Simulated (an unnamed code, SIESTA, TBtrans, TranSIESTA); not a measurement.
**Green-function transport: two Au(111) faces with their outer planes 3.9 Å apart**

A study of how the conductance of two Au(111) faces with their outer planes 3.9 Å apart changes with the level of theory. The current runs along the third cell vector; the first and last atoms are layers of the leads.

Calculated with SIESTA 5.4.2, TranSIESTA 5.4.2, TBtrans 5.4.2 and the unnamed code; PBE, numerical atomic orbitals (DZP), PseudoDojo norm-conserving files converted to PSML; other levels are named step by step, in the first sound run; inputs show where later runs differ.

## Step 1: The starting structure

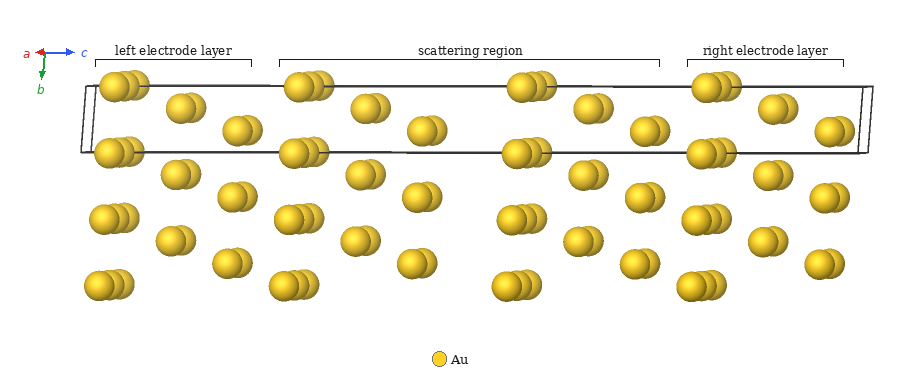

The starting structure, seen from the side, with the c axis across the page (gold yellow). 2×3×1 cells are drawn. Some periodic images of atoms are drawn too.

The cell holds 12 atoms: 12 Au. Cell: a = 2.949 Å, b = 2.949 Å, c = 30.383 Å, α = 90.0°, β = 90.0°, γ = 60.0°. Regions: left electrode layer, 3 atoms (3 Au); scattering region, 6 atoms (6 Au); right electrode layer, 3 atoms (3 Au). The structure's axis is c.

Coordinates:

```xyz
12
Lattice="2.9486 0.0000 0.0000 1.4743 2.5536 0.0000 0.0000 0.0000 30.3831" Properties=species:S:1:pos:R:3 pbc="T T T"
Au    0.0000    0.0000    1.2038
Au    1.4743    0.8512    3.6113
Au    2.9486    1.7024    6.0189
Au    0.0000    0.0000    8.4264
Au    1.4743    0.8512   10.8340
Au    2.9486    1.7024   13.2415
Au    0.0000    0.0000   17.1415
Au    1.4743    0.8512   19.5491
Au    2.9486    1.7024   21.9566
Au    0.0000    0.0000   24.3642
Au    1.4743    0.8512   26.7717
Au    2.9486    1.7024   29.1793
```

## Step 2: Bulk run of the lead

The half-infinite leads enter through self-energies, which come from the Hamiltonian of one bulk principal layer. This run also gives the lead's Fermi level, to which the junction is matched.

The input, ELEC.fdf:

```
SystemLabel ELEC
NumberOfAtoms 3
NumberOfSpecies 1
%block ChemicalSpeciesLabel
  1 79 Au
%endblock ChemicalSpeciesLabel
LatticeConstant 1.0 Ang
%block LatticeVectors
  2.948635 0.000000 0.000000
  1.474318 2.553593 0.000000
  0.000000 0.000000 7.222652
%endblock LatticeVectors
AtomicCoordinatesFormat Ang
%block AtomicCoordinatesAndAtomicSpecies
  0.000000 0.000000 1.203775 1
  1.474318 0.851198 3.611326 1
  2.948635 1.702395 6.018877 1
%endblock AtomicCoordinatesAndAtomicSpecies
XC.Functional GGA
XC.Authors PBE
PAO.BasisSize DZP
PAO.EnergyShift 0.01 Ry
PAO.SplitNorm 0.15
Mesh.Cutoff 300 Ry
ElectronicTemperature 300 K
Spin non-polarized
MaxSCFIterations 200
SCF.MustConverge true
SCF.DM.Tolerance 0.0001
SCF.H.Tolerance 0.001 eV
SCF.Mixer.Method Pulay
SCF.Mixer.Weight 0.05
SCF.Mixer.History 10
WriteMullikenPop 1
%block kgrid.MonkhorstPack
  10 0 0 0.0
  0 10 0 0.0
  0 0 14 0.0
%endblock kgrid.MonkhorstPack
Diag.ParallelOverK true
TS.HS.Save true
TS.DE.Save true
```

On the command line:

```sh
$ OMP_NUM_THREADS=1 mpirun -n 4 siesta ELEC.fdf > dzp.lead.out
```

The log of the run:

```text
[set-up: chosen lines alone; mixer, timer, moment and ruler lines and repeats of a warning are left out throughout]
                           *  WELCOME TO SIESTA  *
reinit: Reading from file ELEC.fdf
reinit: System Label: ELEC
Semicore shell(s) with  8 electrons included in the valence for Au
%block PAO.Basis                 # Define Basis set
# WARNING: This information might be incomplete!
Au                    5                    # Species label, number of l-shells
 n=5   0   1                         # n, l, Nzeta
   2.437
   1.000
 n=6   0   2                         # n, l, Nzeta
   6.130      4.444
   1.000      1.000
 n=5   1   1                         # n, l, Nzeta
   2.867
   1.000
 n=6   1   1                         # n, l, Nzeta
   6.130
   1.000
 n=5   2   2                         # n, l, Nzeta
   4.668      3.122
   1.000      1.000
%endblock PAO.Basis
siesta: System type = bulk
initatomlists: Number of atoms, orbitals, and projectors:      3    57    75
redata: Spin configuration                          = none
redata: Mesh Cutoff                                 =   300.0000 Ry
redata: Max. number of SCF Iter                     =      200
Total number of electrons:    57.000000
siesta: k-grid: Number of k-points = 760
Attempting to read DM from file... Failed...
InitMesh: MESH = 30 x 30 x 80 = 72000
InitMesh: Mesh cutoff (required, used) =   300.000   339.069 Ry
[...]
iscf     Eharris(eV)        E_KS(eV)     FreeEng(eV)     dDmax    Ef(eV) dHmax(eV)
   scf:    1   -12069.544115   -12084.332703   -12084.337711  1.795386  0.643170 12.004225
   scf:    2   -12088.711014   -12086.561812   -12086.566583  0.102107  0.366677 10.622071
   scf:    3   -12097.850610   -12094.424525   -12094.426389  0.656159 -1.478472  0.139268
   scf:    4   -12094.395032   -12094.412785   -12094.414698  0.021450 -1.556364  0.293186
   scf:    5   -12094.431413   -12094.425797   -12094.427629  0.021847 -1.604208  0.020069
   scf:    6   -12094.425604   -12094.425710   -12094.427544  0.001255 -1.597349  0.022590
   scf:    7   -12094.425961   -12094.425860   -12094.427696  0.001782 -1.590698  0.007348
mix: Pulay -- inversion failed, > SVD [rank/size] 3 / 6
   scf:    8   -12094.425867   -12094.425864   -12094.427700  0.000396 -1.591829  0.000375
   scf:    9   -12094.425864   -12094.425864   -12094.427700  0.000023 -1.591833  0.000225
SCF Convergence by DM+H criterion
max |DM_out - DM_in|         :     0.0000228935
max |H_out - H_in|      (eV) :     0.0002246150
SCF cycle converged after 9 iterations
[...]
siesta: E_KS(eV) =           -12094.4259
[...]
Max    0.007491    constrained
[...]
siesta: Final energy (eV):
siesta:  Band Struct. =   -1877.687338
siesta:       Kinetic =    3465.732818
siesta:       Hartree =    2219.929076
siesta:         Edftu =       0.000000
siesta:       Eso     =       0.000000
siesta:    Ext. field =       0.000000
siesta:         Exch. =   -2001.146018
siesta:         Corr. =    -123.742737
siesta:     Bulk bias =       0.000000
siesta:   Exch.-corr. =   -2124.888755
siesta:  Ion-electron =   -8258.581048
siesta:       Ion-ion =   -7396.617955
siesta:       Ekinion =       0.000000
siesta: D3 dispersion =       0.000000
siesta:         Total =  -12094.425864
siesta:         Fermi =      -1.591833
[...]
WARNING: BASIS_ENTHALPY and BASIS_HARRIS_ENTHALPY files are deprecated. They will be removed in future releases.
[...]
Mulliken Atomic Populations:
Atom #   charge [q] valence [e]  Species
     1    -0.000013   19.000013  Au
     2     0.000027   18.999973  Au
     3    -0.000013   19.000013  Au
--------------------
 Total    -0.000000
[...]
Job completed
Job completed
```

Wall time 6.1 s (4 MPI ranks of Arm Neoverse V2, shared host); peak memory 0.64 GiB.

Numbers from this step:

| Property | Result |
| --- | --- |
| free energy | -12094.4277 eV |
| Fermi energy | -1.592 eV |
| orbitals | 57 |
| largest coupling past the next principal layer | 0 eV |

SIESTA lists orbital radii in bohr. The longest on the lead's atoms, 6.13 bohr, is 3.24 Å, so two such orbitals overlap up to 6.49 Å; the nearest atoms of layers two apart are 9.78 Å apart. The projectors of the pseudopotentials let the Hamiltonian reach a little farther than the overlap.

The open system couples each principal layer to its neighbours alone. The stored Hamiltonian has no element past the next layer.

(Part 1 of 5 ends here.)

[Logs are printed without paths, hosts, clocks, repeated set-up lines and the standing remarks that a program may print on its own settings, such as how far it seeks lower states.]

[Hosts, paths, dates, database ids (printed as entryN), source tags and the programs' standing remarks are cut or masked in the printed files.]

[The hand estimate by Mott's formula is printed only where it lies within 25 % of the full integral.]
